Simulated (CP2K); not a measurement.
# Core excitations of fumaronitrile at the C K edge

The C K edge of one free molecule of fumaronitrile (C₄H₂N₂), computed by linear-response time-dependent DFT in CP2K (PBE with 45 % exact exchange, aug-cc-pVDZ basis) at a relaxed geometry; the core level is corrected by the GW2X method. Each line is drawn as a Gaussian of 0.6 eV full width. Dashed lines mark the ionisation thresholds.

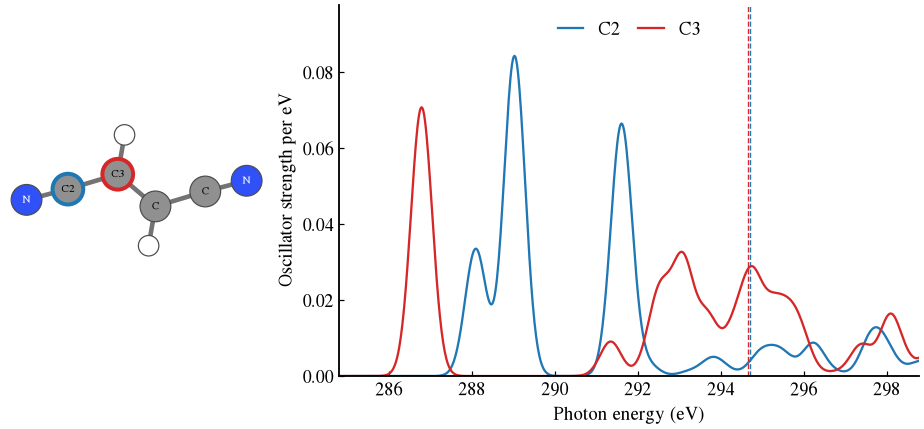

The first maxima lie at 286.8 eV for C3 (bonded to two C and H) and 288.1 eV for C2 (bonded to C and N). Their ionisation energies agree to within 0.1 eV. C2 and C3 stand for several atoms each with the same bonds; the curves are for one atom. C 1s lines computed in this way lie anywhere from about right to 2.5 eV too high, depending on the molecule; vibrations are left out. Past the threshold the finite basis replaces the continuum by separate lines, which shouldn't be read one by one.

The run (CP2K, core-level spectrum, PBEh(45%), all-electron, C4H2N2, 8 atoms, basis aug-cc-pVDZ) took 22 s on 2 threads of Arm Neoverse V1, shared host.
